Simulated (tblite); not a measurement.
# Run report: C₃H₈F₃PSi₂, geometry relaxation

- system: C₃H₈F₃PSi₂
- method: GFN2-xTB geometry optimisation, gas phase (tblite 0.8.0)

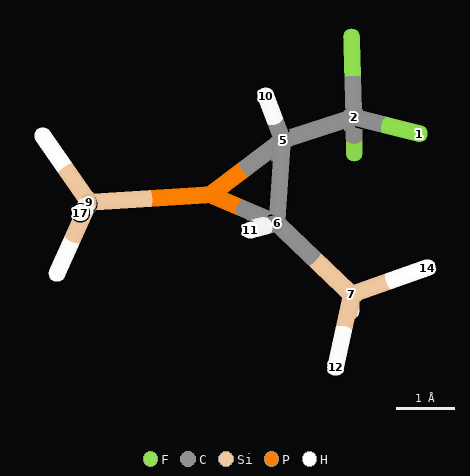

Figure 1. The starting structure (stick view, seen at a tilt; atoms are numbered from 1 in the order of the input).

### Input file
```
{"job": {"kind": "relax", "xc": "GFN2-xTB", "basis": "xTB"}, "charge": 0, "multiplicity": 1}
F     -2.793200     0.782000    -0.214900
C     -1.657100     1.390700     0.252700
F     -1.504100     1.221800     1.622700
F     -1.772400     2.748500    -0.042100
C     -0.445600     0.857100    -0.515100
C     -0.205600    -0.619600    -0.455500
Si    -1.302400    -1.745400     0.496200
P      0.971200     0.410600     0.579300
Si     3.024700     0.285000    -0.137800
H     -0.299000     1.357500    -1.482400
H      0.194400    -1.030500    -1.420200
H     -0.929700    -3.145800     0.189900
H     -1.162900    -1.528400     1.950400
H     -2.688400    -1.584600     0.042200
H      3.706700     1.572800    -0.210800
H      3.763200    -0.604000     0.801700
H      3.093200    -0.355800    -1.466200
```

The first line tells a small driver script what to run in tblite; the rest is the geometry in Å.

Machine: 1 CPU thread, shared host.

Command:
```bash
OMP_NUM_THREADS=1 python <driver script> task.json out
```

### The program's output
```
step      E/eV     max force
  0    -833.83229    2.249
  1    -834.09498    1.454
  2    -834.21678    0.633
  3    -834.24481    0.422
  4    -834.27033    0.314
  5    -834.28325    0.331
  6    -834.30139    0.349
  7    -834.31938    0.414
  8    -834.33891    0.399
  9    -834.35618    0.356
 10    -834.37139    0.312
 11    -834.38294    0.297
 12    -834.39255    0.214
 13    -834.40195    0.305
 14    -834.41244    0.362
 15    -834.42415    0.318
 16    -834.43520    0.253
 17    -834.44417    0.214
 18    -834.45254    0.340
 19    -834.46295    0.397
 20    -834.47524    0.324
 21    -834.48576    0.246
 22    -834.49323    0.208
 23    -834.50021    0.252
 24    -834.50830    0.273
 25    -834.51802    0.291
 26    -834.52814    0.276
 27    -834.53698    0.209
 28    -834.54369    0.210
 29    -834.54801    0.156
 30    -834.55093    0.127
 31    -834.55305    0.106
 32    -834.55467    0.111
 33    -834.55611    0.104
 34    -834.55741    0.106
 35    -834.55869    0.110
 36    -834.56024    0.121
 37    -834.56267    0.162
 38    -834.56461    0.145
 39    -834.56644    0.126
 40    -834.56801    0.130
 41    -834.56961    0.124
 42    -834.57142    0.128
 43    -834.57328    0.116
 44    -834.57469    0.086
 45    -834.57567    0.083
 46    -834.57648    0.074
 47    -834.57731    0.078
 48    -834.57811    0.071
 49    -834.57876    0.068
 50    -834.57925    0.058
 51    -834.57968    0.053
 52    -834.58009    0.052
 53    -834.58040    0.047
 54    -834.58062    0.032
 55    -834.58080    0.038
 56    -834.58100    0.048
 57    -834.58120    0.043
 58    -834.58133    0.026
 59    -834.58140    0.023
 60    -834.58145    0.021
 61    -834.58151    0.027
 62    -834.58158    0.026
 63    -834.58164    0.024
 64    -834.58168    0.018
 65    -834.58172    0.021
 66    -834.58178    0.031
 67    -834.58186    0.031
 68    -834.58192    0.021
 69    -834.58195    0.011
 70    -834.58197    0.011
 71    -834.58199    0.012
 72    -834.58202    0.021
 73    -834.58206    0.024
 74    -834.58211    0.016
 75    -834.58213    0.012
 76    -834.58215    0.009
```

### Trajectory as extended XYZ (Å, eV, eV/Å), 13 of the 77 frames kept, from step=0 to step=76
```
17
Properties=species:S:1:pos:R:3:forces:R:3 step=0 energy=-833.83229
F    -2.7932    0.7820   -0.2149    0.7690   1.0280   1.0210
C    -1.6571    1.3907    0.2527    0.8100   0.4590  -0.5510
F    -1.5041    1.2218    1.6227   -0.8980   0.4280  -2.0170
F    -1.7724    2.7485   -0.0421   -0.2670  -1.6070   0.8590
C    -0.4456    0.8571   -0.5151   -0.1360   0.3610  -0.1350
C    -0.2056   -0.6196   -0.4555    1.2890   0.2920  -1.2200
Si   -1.3024   -1.7454    0.4962   -1.0150  -1.3060   0.9010
P     0.9712    0.4106    0.5793   -1.0120  -0.2650   1.1530
Si    3.0247    0.2850   -0.1378    1.0750  -0.3940  -0.9980
H    -0.2990    1.3575   -1.4824   -0.1710  -0.0620   0.3930
H     0.1944   -1.0305   -1.4202   -0.1760   0.3810   0.8660
H    -0.9297   -3.1458    0.1899    0.0870   0.3110   0.0150
H    -1.1629   -1.5284    1.9504   -0.0280   0.0100  -0.3190
H    -2.6884   -1.5846    0.0422    0.0930  -0.0980   0.0570
H     3.7067    1.5728   -0.2108   -0.0670   0.0920   0.0440
H     3.7632   -0.6040    0.8017   -0.4030   0.2880  -0.1480
H     3.0932   -0.3558   -1.4662    0.0500   0.0820   0.0800
17
Properties=species:S:1:pos:R:3:forces:R:3 step=6 energy=-834.30139
F    -2.7840    0.8428   -0.1695    0.1210   0.0980  -0.2470
C    -1.6127    1.4057    0.2000   -0.0580   0.1120   0.1810
F    -1.5668    1.2400    1.5299    0.0730  -0.0240   0.0520
F    -1.7817    2.7275    0.0030    0.1610  -0.1220  -0.1050
C    -0.4052    0.8557   -0.5155   -0.2510   0.1580   0.1750
C    -0.1826   -0.6313   -0.4355    0.1350   0.1620  -0.0780
Si   -1.3444   -1.7940    0.5142   -0.0770  -0.1300   0.0420
P     0.9535    0.3600    0.6686   -0.1120  -0.0060  -0.0890
Si    3.0355    0.2797   -0.1979   -0.0360  -0.0310  -0.1690
H    -0.2828    1.3738   -1.4705    0.2330  -0.1560   0.2070
H     0.2321   -1.0124   -1.3684    0.1350  -0.0820   0.2060
H    -0.9021   -3.1521    0.1842    0.0410   0.0400   0.0030
H    -1.1709   -1.5263    1.9417   -0.0770  -0.0380  -0.0540
H    -2.7112   -1.6047    0.0440   -0.0400  -0.0910   0.0070
H     3.6961    1.5891   -0.2125   -0.1330  -0.0520  -0.0580
H     3.7168   -0.5755    0.7886   -0.1120   0.0740  -0.0910
H     3.1035   -0.3660   -1.5144   -0.0040   0.0880   0.0160
17
Properties=species:S:1:pos:R:3:forces:R:3 step=13 energy=-834.40195
F    -2.7519    0.9220   -0.2604   -0.0350  -0.1060  -0.0570
C    -1.5931    1.4302    0.2034   -0.0790   0.0890   0.0130
F    -1.6163    1.2496    1.5314   -0.0490  -0.0300  -0.0290
F    -1.7003    2.7532   -0.0020    0.1780   0.0580   0.0090
C    -0.3819    0.8431   -0.4513    0.0010   0.0930  -0.0400
C    -0.1864   -0.6418   -0.3792    0.2910   0.0190   0.0910
Si   -1.3722   -1.8283    0.5035   -0.0170  -0.0430   0.0830
P     0.9467    0.3507    0.7319    0.0690  -0.1290   0.1190
Si    2.9633    0.2872   -0.2763   -0.0780   0.0230   0.0620
H    -0.1441    1.3504   -1.3764    0.0130   0.0920  -0.1500
H     0.3323   -1.0382   -1.2478   -0.1090  -0.0400  -0.0420
H    -0.8531   -3.1566    0.1758   -0.0110  -0.0260  -0.0120
H    -1.2351   -1.5546    1.9275   -0.0830  -0.0440   0.1030
H    -2.7480   -1.6805    0.0440    0.0100  -0.0060  -0.0700
H     3.6036    1.5976   -0.2667   -0.0750   0.1120  -0.0990
H     3.6311   -0.5339    0.7291    0.1080  -0.1250   0.0030
H     3.0984   -0.3380   -1.5964   -0.1340   0.0630   0.0180
17
Properties=species:S:1:pos:R:3:forces:R:3 step=19 energy=-834.46295
F    -2.7044    0.9712   -0.3555    0.0270   0.1290  -0.0610
C    -1.5633    1.4463    0.1882    0.0680  -0.0070  -0.0270
F    -1.6864    1.2464    1.5070    0.0290  -0.0480  -0.0070
F    -1.5727    2.7756    0.0014   -0.1540   0.0620   0.0030
C    -0.3338    0.8441   -0.4085    0.1540  -0.2490  -0.0070
C    -0.1336   -0.6481   -0.3076   -0.3550  -0.1660  -0.0620
Si   -1.3727   -1.8445    0.5267   -0.0010   0.0420  -0.0250
P     0.9533    0.3378    0.8182    0.1580   0.0090   0.0240
Si    2.9207    0.3039   -0.2754   -0.0670   0.0530   0.0560
H    -0.0522    1.3499   -1.3298   -0.0340  -0.0460   0.0390
H     0.3430   -1.0796   -1.1871    0.0470   0.1010   0.0930
H    -0.8360   -3.1633    0.1715   -0.0040   0.0200   0.0580
H    -1.3390   -1.6109    1.9684   -0.0140  -0.0200  -0.0300
H    -2.7349   -1.7343    0.0013    0.1130   0.0780  -0.0400
H     3.4750    1.6497   -0.3657    0.0320   0.0810   0.0610
H     3.6380   -0.5631    0.6570    0.1620   0.0180  -0.0290
H     2.9922   -0.2692   -1.6201   -0.1610  -0.0550  -0.0430
17
Properties=species:S:1:pos:R:3:forces:R:3 step=25 energy=-834.51802
F    -2.6331    1.0653   -0.4832   -0.0330  -0.0540   0.0390
C    -1.5195    1.4672    0.1679   -0.0310  -0.0600  -0.0410
F    -1.7338    1.2225    1.4669   -0.0550   0.0010  -0.0280
F    -1.4978    2.8038    0.0200    0.1260  -0.0660   0.0710
C    -0.2864    0.8081   -0.3622    0.0050   0.2030   0.0780
C    -0.1445   -0.6817   -0.2428    0.1640   0.1480  -0.0130
Si   -1.3919   -1.8716    0.5556    0.0400   0.0520  -0.0790
P     0.9709    0.2865    0.8961   -0.1530   0.0450  -0.0140
Si    2.8845    0.3335   -0.2773    0.1500  -0.0480  -0.0380
H     0.0350    1.3040   -1.2771    0.0130  -0.1220   0.0130
H     0.3786   -1.0945   -1.0981   -0.0010  -0.1440  -0.0550
H    -0.8191   -3.1687    0.2062    0.0120  -0.1370   0.0510
H    -1.4432   -1.6712    1.9946   -0.0080   0.0340   0.0730
H    -2.6942   -1.7337   -0.0738   -0.1340   0.0680  -0.0700
H     3.3644    1.7177   -0.4134   -0.0120  -0.1650   0.1000
H     3.7309   -0.5507    0.5477   -0.0200   0.2330  -0.1730
H     2.7923   -0.2244   -1.6371   -0.0650   0.0130   0.0840
17
Properties=species:S:1:pos:R:3:forces:R:3 step=32 energy=-834.55467
F    -2.5874    1.1174   -0.5592    0.0330   0.0000  -0.0270
C    -1.4948    1.4667    0.1548   -0.0010  -0.0280   0.0100
F    -1.7926    1.1933    1.4312    0.0350  -0.0450   0.0150
F    -1.4147    2.8057    0.0586    0.0350  -0.0440   0.0070
C    -0.2509    0.7938   -0.3298   -0.0690  -0.0010  -0.0260
C    -0.1211   -0.6962   -0.2017    0.0850  -0.0230   0.0610
Si   -1.4055   -1.8769    0.5541   -0.0030  -0.0080  -0.0020
P     0.9776    0.2743    0.9529   -0.0920  -0.0500  -0.0360
Si    2.8519    0.3485   -0.2846    0.0530   0.0240  -0.0020
H     0.0996    1.2495   -1.2536   -0.0310   0.0350   0.0300
H     0.3981   -1.1385   -1.0491    0.0190  -0.0020   0.0280
H    -0.8246   -3.1943    0.2652   -0.0690   0.0150   0.0090
H    -1.5179   -1.6969    1.9970   -0.0170   0.0710  -0.0180
H    -2.6769   -1.6984   -0.1421   -0.0020   0.0020   0.0010
H     3.3025    1.7329   -0.4005    0.0160   0.0420  -0.0070
H     3.8334   -0.4714    0.4228   -0.0070   0.0090  -0.0090
H     2.6163   -0.1974   -1.6256    0.0150   0.0040  -0.0320
17
Properties=species:S:1:pos:R:3:forces:R:3 step=38 energy=-834.56461
F    -2.5735    1.1303   -0.5838   -0.0080  -0.0060   0.0320
C    -1.4873    1.4420    0.1550    0.0080   0.0300   0.0320
F    -1.7987    1.1522    1.4239   -0.0500  -0.0180  -0.0070
F    -1.3706    2.7802    0.0800   -0.0520   0.0120   0.0490
C    -0.2494    0.7697   -0.3268    0.0350  -0.0050  -0.0180
C    -0.1010   -0.7166   -0.1868   -0.0080  -0.0160  -0.0420
Si   -1.4158   -1.8701    0.5521   -0.0560  -0.0510   0.0410
P     0.9758    0.2693    0.9645    0.1390  -0.0100  -0.0410
Si    2.8524    0.3697   -0.2926   -0.0820   0.0170   0.0300
H     0.0943    1.2531   -1.2373    0.0510  -0.0610  -0.0640
H     0.4240   -1.1634   -1.0261    0.0390  -0.0170  -0.0130
H    -0.8723   -3.2078    0.2871   -0.0410   0.0290   0.0180
H    -1.5501   -1.6502    1.9875   -0.0110   0.0320  -0.0120
H    -2.6768   -1.6835   -0.1622    0.0090   0.0190  -0.0090
H     3.2967    1.7578   -0.3987   -0.0130   0.0250  -0.0220
H     3.8593   -0.4415    0.3841    0.0020  -0.0250   0.0210
H     2.5860   -0.1791   -1.6299    0.0400   0.0440   0.0060
17
Properties=species:S:1:pos:R:3:forces:R:3 step=44 energy=-834.57469
F    -2.5618    1.1333   -0.5894    0.0050  -0.0090  -0.0280
C    -1.4779    1.4177    0.1644   -0.0190  -0.0200  -0.0320
F    -1.8141    1.0966    1.4203    0.0710  -0.0130  -0.0330
F    -1.3582    2.7570    0.1296    0.0070  -0.0170   0.0290
C    -0.2389    0.7465   -0.3319   -0.0060  -0.0270   0.0150
C    -0.0831   -0.7424   -0.1867   -0.0450   0.0170   0.0090
Si   -1.4368   -1.8598    0.5567    0.0190   0.0620  -0.0200
P     0.9945    0.2547    0.9547   -0.0050   0.0180   0.0840
Si    2.8597    0.3983   -0.2963    0.0240  -0.0200  -0.0380
H     0.1011    1.2209   -1.2505   -0.0100  -0.0290   0.0160
H     0.4588   -1.1948   -1.0144   -0.0690   0.0040  -0.0030
H    -0.9443   -3.2184    0.3184    0.0050  -0.0030   0.0320
H    -1.5831   -1.5787    1.9804   -0.0070  -0.0290  -0.0180
H    -2.6787   -1.6525   -0.1870    0.0170   0.0260   0.0020
H     3.2901    1.7918   -0.4033   -0.0210   0.0030   0.0060
H     3.8766   -0.4195    0.3610   -0.0080   0.0100   0.0130
H     2.5891   -0.1387   -1.6360    0.0410   0.0290  -0.0340
17
Properties=species:S:1:pos:R:3:forces:R:3 step=51 energy=-834.57968
F    -2.5496    1.1357   -0.6053    0.0380   0.0060   0.0100
C    -1.4699    1.4035    0.1613    0.0090  -0.0060   0.0200
F    -1.8055    1.0569    1.4098   -0.0240  -0.0100   0.0100
F    -1.3487    2.7425    0.1603    0.0060   0.0050  -0.0200
C    -0.2295    0.7350   -0.3287   -0.0060  -0.0140  -0.0200
C    -0.0784   -0.7512   -0.1739   -0.0260  -0.0090  -0.0150
Si   -1.4488   -1.8491    0.5588   -0.0030   0.0270   0.0110
P     1.0048    0.2488    0.9608   -0.0340   0.0060  -0.0020
Si    2.8589    0.4081   -0.3051    0.0410  -0.0090  -0.0330
H     0.1101    1.1936   -1.2537    0.0030   0.0280  -0.0090
H     0.4483   -1.2094   -1.0068   -0.0020  -0.0130  -0.0020
H    -0.9751   -3.2176    0.3498    0.0150  -0.0200   0.0000
H    -1.6079   -1.5605    1.9766   -0.0190  -0.0200   0.0400
H    -2.6752   -1.6242   -0.2035    0.0000   0.0110  -0.0060
H     3.2704    1.8082   -0.4037   -0.0110   0.0060   0.0220
H     3.8808   -0.4038    0.3522   -0.0020   0.0110  -0.0040
H     2.6081   -0.1045   -1.6589    0.0150   0.0020  -0.0010
17
Properties=species:S:1:pos:R:3:forces:R:3 step=57 energy=-834.58120
F    -2.5387    1.1381   -0.6125   -0.0260   0.0130  -0.0080
C    -1.4644    1.3998    0.1619    0.0050   0.0010  -0.0120
F    -1.8087    1.0450    1.4058   -0.0020   0.0100   0.0000
F    -1.3397    2.7385    0.1671   -0.0010   0.0020   0.0060
C    -0.2271    0.7308   -0.3325    0.0150   0.0150   0.0130
C    -0.0833   -0.7546   -0.1742    0.0250  -0.0110   0.0130
Si   -1.4555   -1.8456    0.5673    0.0140  -0.0030  -0.0040
P     1.0071    0.2452    0.9571   -0.0050  -0.0180  -0.0390
Si    2.8622    0.4101   -0.3129   -0.0090   0.0090   0.0140
H     0.1127    1.1951   -1.2554   -0.0080  -0.0080   0.0050
H     0.4418   -1.2201   -1.0041   -0.0020  -0.0070  -0.0010
H    -0.9792   -3.2159    0.3616   -0.0040   0.0090  -0.0010
H    -1.6247   -1.5686    1.9876   -0.0080  -0.0050   0.0040
H    -2.6713   -1.6114   -0.2094   -0.0110  -0.0060   0.0110
H     3.2579    1.8161   -0.3943   -0.0020   0.0000   0.0090
H     3.8857   -0.3961    0.3471    0.0090   0.0010  -0.0060
H     2.6181   -0.0945   -1.6701    0.0100  -0.0030  -0.0030
17
Properties=species:S:1:pos:R:3:forces:R:3 step=63 energy=-834.58164
F    -2.5409    1.1443   -0.6142    0.0050  -0.0050   0.0010
C    -1.4647    1.3996    0.1607   -0.0040   0.0050   0.0020
F    -1.8101    1.0443    1.4043   -0.0030   0.0000  -0.0040
F    -1.3383    2.7384    0.1692    0.0170   0.0000   0.0000
C    -0.2272    0.7289   -0.3331   -0.0110  -0.0020  -0.0050
C    -0.0816   -0.7580   -0.1752   -0.0140   0.0060  -0.0050
Si   -1.4556   -1.8438    0.5695   -0.0130  -0.0190   0.0070
P     1.0090    0.2406    0.9521    0.0060   0.0030   0.0090
Si    2.8645    0.4120   -0.3146    0.0010   0.0000   0.0050
H     0.1103    1.1928   -1.2568    0.0020  -0.0070  -0.0050
H     0.4395   -1.2261   -1.0064   -0.0030   0.0070   0.0000
H    -0.9815   -3.2144    0.3640   -0.0010  -0.0010  -0.0030
H    -1.6309   -1.5719    1.9906    0.0060   0.0040  -0.0070
H    -2.6738   -1.6096   -0.2043   -0.0010  -0.0020   0.0080
H     3.2548    1.8197   -0.3861    0.0000   0.0050   0.0010
H     3.8900   -0.3925    0.3443    0.0070   0.0000  -0.0010
H     2.6292   -0.0922   -1.6737    0.0050   0.0050   0.0000
17
Properties=species:S:1:pos:R:3:forces:R:3 step=70 energy=-834.58197
F    -2.5403    1.1517   -0.6173    0.0080   0.0060  -0.0030
C    -1.4639    1.4007    0.1594    0.0010   0.0010   0.0020
F    -1.8137    1.0445    1.4014    0.0040   0.0030   0.0010
F    -1.3282    2.7385    0.1707   -0.0010  -0.0010  -0.0010
C    -0.2292    0.7252   -0.3344   -0.0010  -0.0030  -0.0040
C    -0.0857   -0.7613   -0.1749    0.0000   0.0010  -0.0060
Si   -1.4588   -1.8479    0.5719   -0.0020   0.0010   0.0010
P     1.0089    0.2373    0.9497    0.0040  -0.0030   0.0070
Si    2.8675    0.4147   -0.3136   -0.0030  -0.0010   0.0000
H     0.1089    1.1851   -1.2598   -0.0020   0.0020  -0.0040
H     0.4344   -1.2272   -1.0078   -0.0010  -0.0090  -0.0010
H    -0.9837   -3.2179    0.3635   -0.0060   0.0020   0.0000
H    -1.6330   -1.5722    1.9922    0.0110  -0.0030   0.0000
H    -2.6799   -1.6106   -0.1960   -0.0010  -0.0050   0.0000
H     3.2506    1.8249   -0.3789    0.0000   0.0000   0.0020
H     3.8987   -0.3880    0.3395   -0.0040   0.0050   0.0060
H     2.6403   -0.0855   -1.6755   -0.0040   0.0050  -0.0010
17
Properties=species:S:1:pos:R:3:forces:R:3 step=76 energy=-834.58215
F    -2.5358    1.1596   -0.6221   -0.0070   0.0000   0.0040
C    -1.4608    1.4019    0.1583    0.0020   0.0000  -0.0050
F    -1.8144    1.0454    1.3992    0.0010  -0.0040  -0.0060
F    -1.3195    2.7391    0.1726    0.0030   0.0030  -0.0010
C    -0.2287    0.7221   -0.3359    0.0010  -0.0030   0.0000
C    -0.0882   -0.7645   -0.1761    0.0020  -0.0050   0.0020
Si   -1.4616   -1.8497    0.5734    0.0050   0.0060  -0.0010
P     1.0082    0.2324    0.9491   -0.0030   0.0000  -0.0080
Si    2.8667    0.4171   -0.3128    0.0020   0.0020  -0.0030
H     0.1075    1.1805   -1.2630    0.0070  -0.0010   0.0060
H     0.4310   -1.2337   -1.0078   -0.0010   0.0040  -0.0030
H    -0.9901   -3.2203    0.3637   -0.0010  -0.0050  -0.0010
H    -1.6268   -1.5734    1.9944    0.0020  -0.0010   0.0040
H    -2.6849   -1.6145   -0.1915   -0.0010   0.0040   0.0020
H     3.2466    1.8285   -0.3736   -0.0040   0.0020   0.0030
H     3.9014   -0.3814    0.3397   -0.0050  -0.0010   0.0030
H     2.6424   -0.0769   -1.6774   -0.0050  -0.0010   0.0030
```

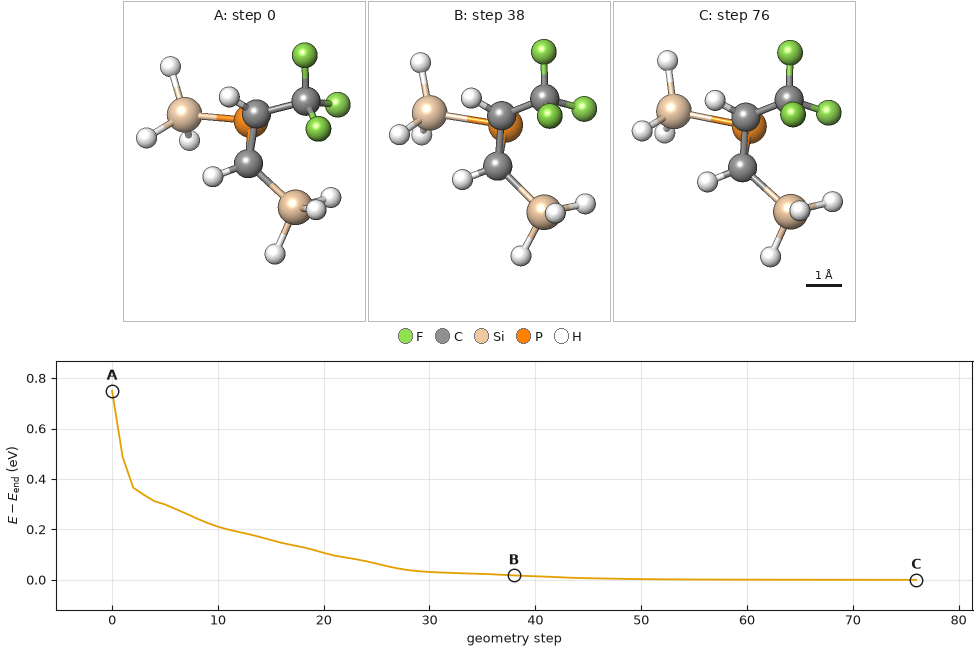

Figure 2. Frames of the relaxation (ball-and-stick view, seen at a tilt) above the curves, on which the letters mark them (steps are counted from 0).

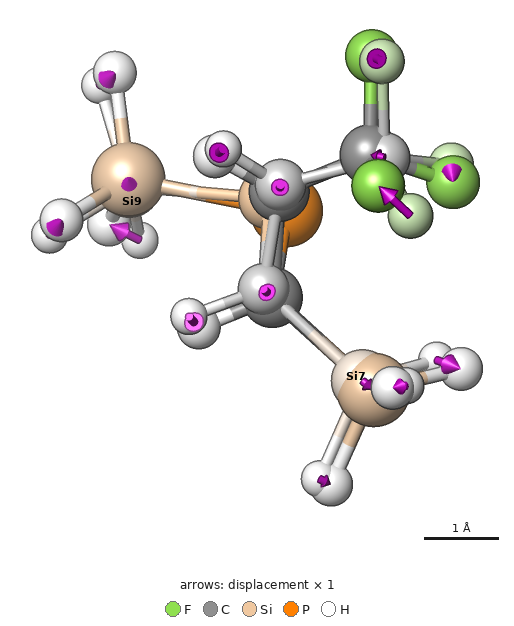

Figure 3. Start (faint) and end (solid) with the displacements as pink arrows, at true length (ball-and-stick view, seen at a tilt). The two geometries are laid on each other by the best rigid fit. The largest move after the best rigid fit is that of F1, 0.62 Å. By element the largest moves are F 0.62 Å, H 0.57 Å, P 0.42 Å, C 0.33 Å, Si 0.27 Å. Distances before and after: P8–Si9 2.179 → 2.254 Å, C6–Si7 1.837 → 1.904 Å, C2–F3 1.389 → 1.339 Å, C2–C5 1.530 → 1.491 Å. Among the angles that change: C5–P8–Si9 122.9° → 98.1°, C6–P8–Si9 112.2° → 101.0°, F1–C2–F3 111.9° → 106.1°. After 76 geometry steps the energy has fallen by 0.750 eV. Largest force component: 2 eV/Å at the start, 0.008 eV/Å at the end. (Atoms are counted from 1 in the order of the input.)

### Results in brief

| quantity | value |
| --- | --- |
| outcome | converged |
| total energy | −834.5822 eV |
| wall time | 0.6 s |
| peak memory | 0.18 GiB |

Hardware used: one thread of Arm Neoverse V2. The machine was shared with other jobs.
